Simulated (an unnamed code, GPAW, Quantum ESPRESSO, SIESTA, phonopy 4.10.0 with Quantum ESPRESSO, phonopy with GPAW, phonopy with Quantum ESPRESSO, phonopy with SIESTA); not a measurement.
# SbW (Pm-3m): frozen phonons in the unit cell

Aim: the zone-centre modes of SbW (Pm-3m) from the forces on displaced atoms, in more than one program.

Program: Quantum ESPRESSO 7.5. Level of theory: DFT PBEsol, scalar-relativistic, plane waves, PseudoDojo norm-conserving pseudopotentials (first level). Results are calculated unless marked as measured.

The structure was built from a prototype and need not be the compound's stable phase.

## (1) Starting point

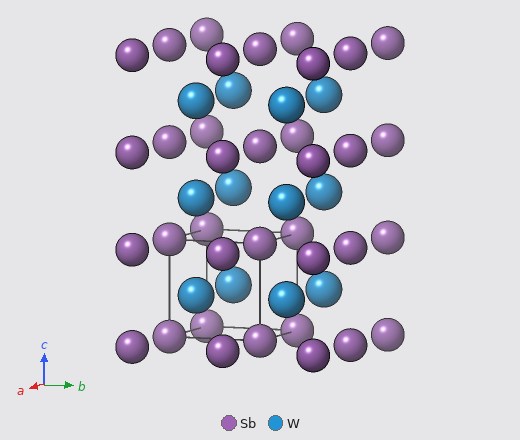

Start, viewed slightly off an axis; antimony purple, tungsten blue. 2×2×3 cells are drawn. Some periodic images of atoms are drawn too.

## (2) A first look

A cheap run with smearing and empty bands tells whether the crystal has a gap, which sets the smearing width and the k meshes later on.

This step: DFT PBEsol, scalar-relativistic, plane waves, PAW; PAW set soft_1 (unnamed code).

The input, input.yaml:

```yaml
crystal:
  lattice:
    - [3.46523404, 0.0, 0.0]
    - [0.0, 3.46523404, 0.0]
    - [0.0, 0.0, 3.46523404]
  atoms:
    - { symbol: Sb, position: [0.0, 0.0, 0.0] }
    - { symbol: W, position: [0.5, 0.5, 0.5] }
kpoints:
  mp_grid: { grid: [6, 6, 6] }
hamiltonian:
  xc: pbesol
  pseudopotentials: { kind: paw, paw: { folder: soft_1 }, xc_functional: pbe }
scf:
  occupations: { method: gaussian, width: 0.1 }
output:
  forces: true
  stress: true
  eigenvalues: true
```

Command:

```console
$ dft run input.yaml --threads 4 --pin off --max-ram 9216MiB --backend cpu --events-out ev --progress --plain --runs-dir out
```

Numbers of over 12 decimals in the logs are rounded to 6 here.

Log:

```text
Engine: dft, aarch64-unknown-linux-gnu
Pseudopotentials: kind: paw
Pseudopotential: Sb, paw, valence charge 15, recommended cutoff 420 eV (normal), soft_1/Sb.paw
Pseudopotential: W, paw, valence charge 14, recommended cutoff 420 eV (normal), soft_1/W.paw
Functional definition: PBEsol
  exchange = pbesol_x
  correlation = pbesol_c
Crystal: 2 atoms, lattice volume = 41.610 Å³
Basis set: ecut = 420 eV, 799 PW (Γ), exchange–correlation on 48×48×48 points (8 copies of the dense FFT grid, shifted against one another)
Bands: 19, of which v1, the nominal top of the filled ones, is band 15 counted from 1 (14 counted from 0)
Symmetry: 48 space group operations
Space group: Pm-3m (ITA 221), of the structure as read, at distance tolerance 3.5e-5 Å
k-points: 20 of 216
Non-local potential: Sb, projectors of the file, l = 0: 2, l = 1: 2, l = 2: 2, l = 3: 1
Non-local potential: W, projectors of the file, l = 0: 3, l = 1: 2, l = 2: 2, l = 3: 1
[...]
E_ewald      = -3181.660726
  E_core_change = 0.553713  (= ΣΔE_core)
  E_smearing   = -0.027064  (= −TS)
  E_closure    = -0.000000  (closes the sum)
  Σ components = -16664.080200   (vs F -16664.080200, Δ=0.00e0)
--- Forces (eV/Å), atoms counted from 1 ---
  atom   1  Sb    -0.00000000    -0.00000000     0.00000000
  atom   2  W      0.00000000    -0.00000000     0.00000000
  max |Σ_I F_I| component: 8.61e-30 eV/Å
--- Stress (GPa, compression-positive) ---
      -20.430504      -0.000000       0.000000
        0.000000     -20.430504       0.000000
        0.000000       0.000000     -20.430504
  P = ⅓ Tr σ = -20.4305 GPa (-204.305 kbar)
--- Band table (eV; the first three rows and the last of 20) ---
  k-point 0: bands = [... 11 lower, 13.5984, 16.6460, 16.6460, 16.6460, 16.8693, 16.8693, 16.8693, 19.3959]
  k-point 1: bands = [... 11 lower, 13.7186, 15.3541, 15.3541, 15.9037, 16.8908, 18.5072, 18.5072, 21.0599]
  k-point 2: bands = [... 11 lower, 13.9847, 14.4338, 14.4338, 16.9295, 16.9346, 20.5284, 20.5284, 22.1698]
  k-point 19: bands = [... 11 lower, 10.8836, 10.8836, 18.1869, 18.1869, 18.1869, 18.2613, 18.2613, 19.9852]
[key lines of the parts left out:]
SCF converged after 7 iterations
Free energy (F): -16664.080200 eV
Fermi energy:    15.955580 eV
```

The job ended after 0.52 s (4 threads of Arm Neoverse V1, shared host; peak memory 0.31 GiB; 1.4 s of CPU time).

Numbers from this step:

| Property | Result |
| --- | --- |
| pressure | -20.43 GPa |
| volume per atom | 20.81 Å³ |
| gap on the k-mesh | 0 eV |

No gap opens on this mesh, so smearing is kept; the start stands at -20 GPa.

## (3) The level's own cell, Quantum ESPRESSO PBEsol

A level has its own equilibrium cell, which is sought here; levels that aren't relaxed below take the first one's cell. Plane waves with PseudoDojo NC potentials: the basis doesn't move with the atoms and converges with the cutoff.

This step: DFT PBEsol, scalar-relativistic, plane waves, PseudoDojo norm-conserving pseudopotentials (Quantum ESPRESSO 7.5).

The input, relax.py:

```python
import os
import numpy as np
from ase.io import read, write
from ase.calculators.espresso import Espresso, EspressoProfile
from ase.constraints import FixSymmetry
from ase.optimize import BFGS
from ase.filters import FrechetCellFilter

def calculator(label):
    return Espresso(profile=EspressoProfile(command='mpirun -n 4 pw.x -nk 4', pseudo_dir=os.path.abspath('pseudo')), directory=label,
                    pseudopotentials={'Sb': 'Sb.upf', 'W': 'W.upf'}, kpts=(12, 12, 12),
                    input_data=dict(ecutwfc=84.0, ecutrho=336.0, occupations='smearing', smearing='fd', degauss=0.00735, conv_thr=1e-10,
                                    mixing_beta=0.7, electron_maxstep=200, tprnfor=True, tstress=True, disk_io='none'))

atoms = read('POSCAR')
atoms.set_constraint(FixSymmetry(atoms, symprec=1e-3))
atoms.calc = calculator('relax')
opt = BFGS(FrechetCellFilter(atoms), trajectory='relax.traj')
if not opt.run(fmax=0.002, steps=80):
    raise RuntimeError('relaxation not converged')
print('cell', atoms.cell.cellpar().round(4), 'volume per atom', round(atoms.get_volume() / len(atoms), 4))
```

The input, POSCAR:

```
Sb W 
 1.0000000000000000
     3.4652340399999999    0.0000000000000000    0.0000000000000000
     0.0000000000000000    3.4652340399999999    0.0000000000000000
     0.0000000000000000    0.0000000000000000    3.4652340399999999
 Sb  W  
   1   1
Direct
  0.0000000000000000  0.0000000000000000  0.0000000000000000
  0.4999999999999999  0.4999999999999999  0.4999999999999999
```

Command:

```console
$ python relax.py
```

Log:

```text
[clock times left out]
Step          Energy          fmax
BFGS:    0    -4532.196331        2.656400
BFGS:    1    -4532.450590        1.788630
BFGS:    2    -4532.612405        0.531527
BFGS:    3    -4532.624803        0.068329
BFGS:    4    -4532.625002        0.002169
BFGS:    5    -4532.625002        0.000016
cell [ 3.2956  3.2956  3.2956 90.     90.     90.    ] volume per atom 17.8975
```

Step by step:

```csv
step,energy less that of the first step (eV),volume (Å³)
1,0.0000,41.61
2,-0.2543,39.31
3,-0.4161,34.96
4,-0.4285,35.91
5,-0.4287,35.80
6,-0.4287,35.79
```

```csv
"conventional cell, symmetrised",before,after,change
a (Å),3.465,3.296,-4.9 %
b (Å),3.465,3.296,-4.9 %
c (Å),3.465,3.296,-4.9 %
volume (Å³/atom),20.81,17.90,-14.0 %
```

The relaxed structure:

```xyz
2
Lattice="3.2956 0.0000 0.0000 0.0000 3.2956 0.0000 0.0000 0.0000 3.2956" Properties=species:S:1:pos:R:3 pbc="T T T"
Sb    0.0000    0.0000    0.0000
W     1.6478    1.6478    1.6478
```

Worked out from the results:

* volume per atom: 17.90 Å³

The cutoff is raised for this step, since the stress converges more slowly than the forces and a low one would shrink the cell.

## (4) Forces on displaced atoms, Quantum ESPRESSO PBEsol (own cell)

At the zone centre all cells move alike, so single atoms of the unit cell are moved, by 0.02 Å along the few directions that symmetry leaves unlike.

The input, forces.py:

```python
import os
import numpy as np
from ase.io import read, write
from ase.calculators.espresso import Espresso, EspressoProfile
from glob import glob

def calculator(label):
    return Espresso(profile=EspressoProfile(command='mpirun -n 4 pw.x -nk 4', pseudo_dir=os.path.abspath('pseudo')), directory=label,
                    pseudopotentials={'Sb': 'Sb.upf', 'W': 'W.upf'}, kpts=(12, 12, 12),
                    input_data=dict(ecutwfc=72.0, ecutrho=288.0, occupations='smearing', smearing='fd', degauss=0.00735, conv_thr=1e-10,
                                    mixing_beta=0.7, electron_maxstep=200, tprnfor=True, tstress=False, disk_io='none'))

forces = []
for name in sorted(glob('POSCAR-*')):
    atoms = read(name, format='vasp')
    atoms.calc = calculator(name.replace('POSCAR', 'disp'))
    forces.append(atoms.get_forces())
    print(name, 'energy', round(atoms.get_potential_energy(), 6), 'eV  largest force', round(float(abs(forces[-1]).max()), 5), 'eV/A', flush=True)
np.save('forces.npy', np.array(forces))
```

The input, POSCAR:

```
Sb W 
 1.0000000000000000
     3.2956454000000002    0.0000000000000000    0.0000000000000000
     0.0000000000000000    3.2956454000000002    0.0000000000000000
     0.0000000000000000    0.0000000000000000    3.2956454000000002
 Sb  W  
   1   1
Direct
  0.0000000000000000  0.0000000000000000  0.0000000000000000
  0.4999999999999999  0.4999999999999999  0.4999999999999999
```

The input, displace.py:

```python
import phonopy
from phonopy.interface.calculator import read_crystal_structure, write_supercells_with_displacements

cell, info = read_crystal_structure('POSCAR', interface_mode='vasp')
ph = phonopy.Phonopy(cell, supercell_matrix=[1, 1, 1], primitive_matrix='P')
ph.generate_displacements(distance=0.02)
write_supercells_with_displacements('vasp', ph.supercell, ph.supercells_with_displacements)
ph.save('phonopy_disp.yaml')
print(len(ph.supercells_with_displacements), 'displaced supercells of', len(ph.supercell), 'atoms')
```

Command:

```console
$ python displace.py
$ python forces.py
```

Log:

```text
POSCAR-001 energy -4532.605166 eV  largest force 0.12556 eV/A
POSCAR-002 energy -4532.605167 eV  largest force 0.12556 eV/A
```

The largest force component is 0.13 eV/Å.

## (5) Force constants by phonopy, Quantum ESPRESSO PBEsol (own cell)

Forces over shifts give the constants, symmetry fills in the rest, and the drift of the forces is removed so that the acoustic modes vanish at Γ.

The input, phonons.py:

```python
import numpy as np
import phonopy

ph = phonopy.load('phonopy_disp.yaml', produce_fc=False, is_nac=False)
f = np.load('forces.npy')
ph.forces = f - f.mean(axis=1, keepdims=True)
ph.produce_force_constants()
ph.symmetrize_force_constants()
ph.run_qpoints([[0, 0, 0]])
print('THz', np.round(ph.qpoints.frequencies[0], 3))
ph.set_irreps([0, 0, 0], degeneracy_tolerance=0.05)
ph.show_irreps()
```

Command:

```console
$ python phonons.py
```

Log:

```text
THz [-0.     0.     0.     4.577  4.577  4.577]

-------------------------------
  Irreducible representations
-------------------------------
q-point: [0. 0. 0.]
Point group: m-3m
Point group at q-point: m-3m

Original rotation matrices:

     1         2         3         4         5         6
 --------  --------  --------  --------  --------  --------
  1  0  0  -1  0  0   0 -1  0   0  1  0  -1  0  0   1  0  0
  0  1  0   0 -1  0   1  0  0  -1  0  0   0 -1  0   0  1  0
  0  0  1   0  0 -1   0  0  1   0  0 -1   0  0  1   0  0 -1

     7         8         9        10        11        12
 --------  --------  --------  --------  --------  --------
  0  1  0   0 -1  0   1  0  0  -1  0  0   0 -1  0   0  1  0
 -1  0  0   1  0  0   0 -1  0   0  1  0  -1  0  0   1  0  0
  0  0  1   0  0 -1   0  0 -1   0  0  1   0  0 -1   0  0  1

    13        14        15        16        17        18
 --------  --------  --------  --------  --------  --------
 -1  0  0   1  0  0   0  1  0   0 -1  0   0  0  1   0  0 -1
  0  1  0   0 -1  0   1  0  0  -1  0  0   1  0  0  -1  0  0
  0  0 -1   0  0  1   0  0 -1   0  0  1   0  1  0   0 -1  0

    19        20        21        22        23        24
 --------  --------  --------  --------  --------  --------
  0  0  1   0  0 -1   0  0  1   0  0 -1   0  0  1   0  0 -1
  0 -1  0   0  1  0  -1  0  0   1  0  0   0  1  0   0 -1  0
  1  0  0  -1  0  0   0 -1  0   0  1  0  -1  0  0   1  0  0

    25        26        27        28        29        30
 --------  --------  --------  --------  --------  --------
  0  0 -1   0  0  1   0  0 -1   0  0  1   0  0 -1   0  0  1
  1  0  0  -1  0  0   0 -1  0   0  1  0  -1  0  0   1  0  0
  0 -1  0   0  1  0  -1  0  0   1  0  0   0  1  0   0 -1  0

    31        32        33        34        35        36
 --------  --------  --------  --------  --------  --------
  0  0 -1   0  0  1   0  1  0   0 -1  0   1  0  0  -1  0  0
[...]
37        38        39        40        41        42
 --------  --------  --------  --------  --------  --------
[...]
43        44        45        46        47        48
 --------  --------  --------  --------  --------  --------
[...]
Transformation matrix:

 1.000  0.000  0.000
 0.000  1.000  0.000
 0.000  0.000  1.000

Rotation matrices after transformation matrix:

     E         i        C4        S4       C4^2       sgh
 --------  --------  --------  --------  --------  --------
[...]
C4        S4       C4^2       sgh       C2        sgd
 --------  --------  --------  --------  --------  --------
[...]
C4^2       sgh       C2        sgd       C3        S6
 --------  --------  --------  --------  --------  --------
[...]
C2        sgd       C3        S6        C4        S4
 --------  --------  --------  --------  --------  --------
[...]
C3        S6        C2        sgd       C3        S6
 --------  --------  --------  --------  --------  --------
[...]
C4        S4        C3        S6        C4        S4
 --------  --------  --------  --------  --------  --------
[...]
0  1  0   0 -1  0   0  0  1   0  0 -1   0  0  1   0  0 -1
  1  0  0  -1  0  0   1  0  0  -1  0  0   0 -1  0   0  1  0

    C3        S6        C2        sgd       C3        S6
 --------  --------  --------  --------  --------  --------
  0 -1  0   0  1  0  -1  0  0   1  0  0   0 -1  0   0  1  0
  0  0  1   0  0 -1   0  0  1   0  0 -1   0  0 -1   0  0  1
 -1  0  0   1  0  0   0  1  0   0 -1  0   1  0  0  -1  0  0

    C2        sgd       C3        S6        C4        S4
 --------  --------  --------  --------  --------  --------
 -1  0  0   1  0  0   0  1  0   0 -1  0   1  0  0  -1  0  0
  0  0 -1   0  0  1   0  0 -1   0  0  1   0  0 -1   0  0  1
  0 -1  0   0  1  0  -1  0  0   1  0  0   0  1  0   0 -1  0

Character table:

  1 (  -0.000): T1u
    ( 3,   0.0) ( 3, 180.0) ( 1,   0.0) ( 1, 180.0) ( 1, 180.0) ( 1,   0.0)
    ( 1,   0.0) ( 1, 180.0) ( 1, 180.0) ( 1,   0.0) ( 1, 180.0) ( 1,   0.0)
    ( 1, 180.0) ( 1,   0.0) ( 1, 180.0) ( 1,   0.0) ( 0,   0.0) ( 0,   0.0)
    ( 1, 180.0) ( 1,   0.0) ( 0,   0.0) ( 0,   0.0) ( 1,   0.0) ( 1, 180.0)
    ( 0,   0.0) ( 0,   0.0) ( 1, 180.0) ( 1,   0.0) ( 0,   0.0) ( 0,   0.0)
    ( 1,   0.0) ( 1, 180.0) ( 0,   0.0) ( 0,   0.0) ( 1,   0.0) ( 1, 180.0)
    ( 0,   0.0) ( 0,   0.0) ( 1, 180.0) ( 1,   0.0) ( 0,   0.0) ( 0,   0.0)
    ( 1, 180.0) ( 1,   0.0) ( 0,   0.0) ( 0,   0.0) ( 1,   0.0) ( 1, 180.0)

  4 (   4.577): T1u
    ( 3,   0.0) ( 3, 180.0) ( 1,   0.0) ( 1, 180.0) ( 1, 180.0) ( 1,   0.0)
    ( 1,   0.0) ( 1, 180.0) ( 1, 180.0) ( 1,   0.0) ( 1, 180.0) ( 1,   0.0)
    ( 1, 180.0) ( 1,   0.0) ( 1, 180.0) ( 1,   0.0) ( 0,   0.0) ( 0,   0.0)
    ( 1, 180.0) ( 1,   0.0) ( 0,   0.0) ( 0,   0.0) ( 1,   0.0) ( 1, 180.0)
    ( 0,   0.0) ( 0,   0.0) ( 1, 180.0) ( 1,   0.0) ( 0,   0.0) ( 0,   0.0)
    ( 1,   0.0) ( 1, 180.0) ( 0,   0.0) ( 0,   0.0) ( 1,   0.0) ( 1, 180.0)
    ( 0,   0.0) ( 0,   0.0) ( 1, 180.0) ( 1,   0.0) ( 0,   0.0) ( 0,   0.0)
    ( 1, 180.0) ( 1,   0.0) ( 0,   0.0) ( 0,   0.0) ( 1,   0.0) ( 1, 180.0)
```

Worked out from the results:

```yaml
highest_optical_zone_centre_mode_no_lo_to_term: 152.7 cm⁻¹
lowest_optical_zone_centre_mode: 152.7 cm⁻¹
```

No LO-TO term; unit eigenvectors of the mass-weighted matrix. Modes at Γ, with each element's share of the kinetic energy:

```csv
mode,frequency (cm⁻¹),symmetry,Sb %,W %
1,0.0,T1u,40,60
2,0.0,T1u,40,60
3,0.0,T1u,40,60
4,152.7,T1u,60,40
5,152.7,T1u,60,40
6,152.7,T1u,60,40
```

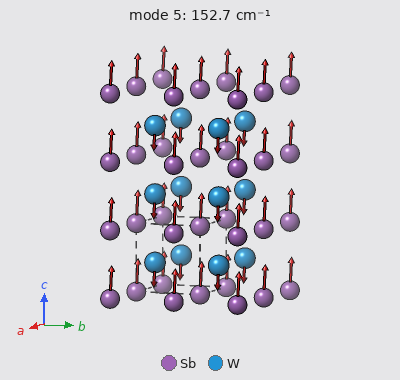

Displacement patterns of mode 5 at Γ; arrows are exaggerated. 2×2×3 cells are drawn. Some periodic images of atoms are drawn too.

The lowest optical mode at Γ lies at 153 cm⁻¹.

## (6) Relaxing the cell, GPAW LDA

A level has its own equilibrium cell, which is sought here; levels that aren't relaxed below take the first one's cell. Plane waves don't move with the atoms and converge with the cutoff; the PAW setups add fixed atomic parts.

This step: DFT LDA, scalar-relativistic, plane waves, GPAW PAW setups (GPAW 26.7.0).

The input, relax.py:

```python
import os
import numpy as np
from ase.io import read, write
from gpaw import GPAW, PW, FermiDirac
from ase.constraints import FixSymmetry
from ase.optimize import BFGS
from ase.filters import FrechetCellFilter

def calculator(label):
    return GPAW(mode=PW(650), xc='LDA', kpts={'size': (12, 12, 12), 'gamma': True}, occupations=FermiDirac(0.1),
                convergence={'forces': 1e-4, 'density': 1e-7}, maxiter=200, txt=label + '.txt')

atoms = read('POSCAR')
atoms.set_constraint(FixSymmetry(atoms, symprec=1e-3))
atoms.calc = calculator('relax')
opt = BFGS(FrechetCellFilter(atoms), trajectory='relax.traj')
if not opt.run(fmax=0.002, steps=80):
    raise RuntimeError('relaxation not converged')
print('cell', atoms.cell.cellpar().round(4), 'volume per atom', round(atoms.get_volume() / len(atoms), 4))
```

POSCAR is that of step 4.

Command:

```console
$ mpirun -n 4 gpaw python relax.py
```

Log:

```text
[clock times left out]
Step          Energy          fmax
BFGS:    0      -16.792434        0.577095
BFGS:    1      -16.803476        0.317974
BFGS:    2      -16.808099        0.012115
BFGS:    3      -16.808107        0.000236
cell [ 3.2661  3.2661  3.2661 90.     90.     90.    ] volume per atom 17.421
cell [ 3.2661  3.2661  3.2661 90.     90.     90.    ] volume per atom 17.421
cell [ 3.2661  3.2661  3.2661 90.     90.     90.    ] volume per atom 17.421
cell [ 3.2661  3.2661  3.2661 90.     90.     90.    ] volume per atom 17.421
```

The steps of the relaxation:

```
step  energy less that of the first step (eV)  volume (Å³)
   1                                   0.0000        35.79
   2                                  -0.0110        35.35
   3                                  -0.0157        34.82
   4                                  -0.0157        34.84
```

```
conventional cell, symmetrised  before  after  change
                         a (Å)   3.296  3.266  -0.9 %
                         b (Å)   3.296  3.266  -0.9 %
                         c (Å)   3.296  3.266  -0.9 %
              volume (Å³/atom)   17.90  17.42  -2.7 %
```

The relaxed structure:

```cif
data_structure
_symmetry_space_group_name_H-M 'P 1'
_symmetry_Int_Tables_number 1
_cell_length_a 3.2661
_cell_length_b 3.2661
_cell_length_c 3.2661
_cell_angle_alpha 90.000
_cell_angle_beta 90.000
_cell_angle_gamma 90.000
_cell_volume 34.84
loop_
_atom_site_label
_atom_site_type_symbol
_atom_site_fract_x
_atom_site_fract_y
_atom_site_fract_z
_atom_site_occupancy
Sb1 Sb 0.00000 0.00000 0.00000 1
W2 W 0.50000 0.50000 0.50000 1
```

Worked out from the results:

- volume per atom: 17.42 Å³

Its volume is 2.7 % below that of the first level. The cutoff is raised for this step, since the stress converges more slowly than the forces and a low one would shrink the cell.

## (7) Forces on displaced atoms, GPAW LDA (own cell)

The input, forces.py:

```python
import os
import numpy as np
from ase.io import read, write
from gpaw import GPAW, PW, FermiDirac
from glob import glob
from ase.parallel import parprint, world

def calculator(label):
    return GPAW(mode=PW(500), xc='LDA', kpts={'size': (12, 12, 12), 'gamma': True}, occupations=FermiDirac(0.1),
                convergence={'forces': 1e-4, 'density': 1e-7}, maxiter=200, txt=label + '.txt')

forces = []
for name in sorted(glob('POSCAR-*')):
    atoms = read(name, format='vasp')
    atoms.calc = calculator(name.replace('POSCAR', 'disp'))
    forces.append(atoms.get_forces())
    parprint(name, 'energy', round(atoms.get_potential_energy(), 6), 'eV  largest force', round(float(abs(forces[-1]).max()), 5), 'eV/A', flush=True)
if world.rank == 0:
    np.save('forces.npy', np.array(forces))
```

The input, POSCAR:

```
Sb W 
 1.0000000000000000
     3.2661345999999996    0.0000000000000000    0.0000000000000000
     0.0000000000000000    3.2661345999999996    0.0000000000000000
     0.0000000000000000    0.0000000000000000    3.2661345999999996
 Sb  W  
   1   1
Direct
  0.0000000000000000  0.0000000000000000  0.0000000000000000
  0.4999999999999999  0.4999999999999999  0.4999999999999999
```

displace.py is that of step 4.

Command:

```console
$ python displace.py
$ mpirun -n 4 gpaw python forces.py
```

Log:

```text
POSCAR-001 energy -16.765418 eV  largest force 0.1279 eV/A
POSCAR-002 energy -16.765418 eV  largest force 0.1279 eV/A
```

Hardware: 4 MPI ranks.

Worked out from the results:

```yaml
net_force_left_over_by_displaced_cell: 0, 0 eV/Å
```

The largest force component is 0.13 eV/Å.

[end of part 1 of 2]

[Host names and launcher messages were left out of these logs when they were recorded.]

[Logs are printed without paths, hosts, clocks, repeated set-up lines and the standing remarks that a program may print on its own settings, such as how far it seeks lower states.]

[Hosts, paths, dates, database ids (printed as entryN), source tags and the programs' standing remarks are cut or masked in the printed files.]
